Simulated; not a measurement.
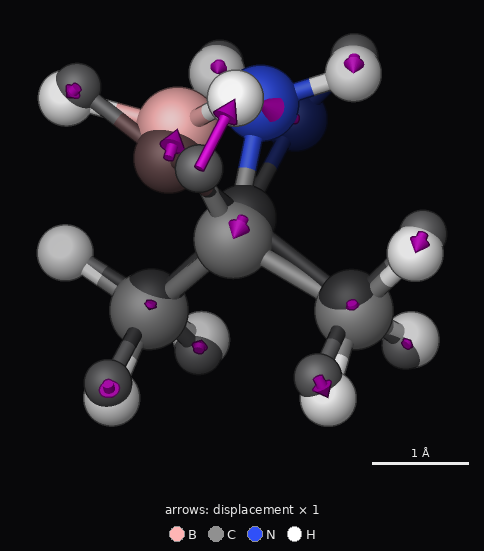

This is a relaxation of C₃H₁₀BN. The starting structure is drawn faded, the final one solid; purple arrows show the displacements, at their true length. The two geometries are superimposed by the best rigid fit.

Style: ball-and-stick. Shown at a tilt.

The run was meant to prepare an end point of a later path (inversion) calculation, from a guessed geometry; whether the relaxed structure still is that end point isn't judged here.

These are results of an electronic-structure code, RKS B3LYP-D4/def2-SVP, not measurements. Set-up: no spin polarisation; force threshold 0.015 eV/Å; at most 40 steps.

What did the optimiser do to the structure, and how much energy did it gain?

Answer. The largest move after the best rigid fit is that of an H atom, 0.88 Å. By element the largest moves are H 0.88 Å, N 0.71 Å, B 0.38 Å, C 0.29 Å. Near-neighbour distances that change, for instance: B–N 2.549 → 1.630 Å, C–H 1.037 → 1.102 Å, B–H 1.149 → 1.211 Å, C–H 1.160 → 1.102 Å. Among the angles between lasting bonds that change: B–C–N 112.3° → 63.5°, B–C–C 105.8° → 121.3°, B–C–C 109.1° → 121.3°. The energy falls by 117.3 kJ/mol in 13 accepted moves (14 points after the start). Largest force component: 5.2 eV/Å at the start, 0.011 eV/Å at the end. The line search rejected the trial step at point 9 of the run, counted from 0.

Timing: the B3LYP-D4/def2-SVP relaxation behind this (15 atoms in its input) took 21 s on 2 threads of AMD EPYC 9R45 (Zen 5), with a peak memory of 0.3 GiB. Launch command: `dft run input.yaml --threads 2 --pin off --max-ram 3072MiB --backend cpu --events-out ev --progress --plain --runs-dir out`. The host was shared with other jobs. The program was a development build.
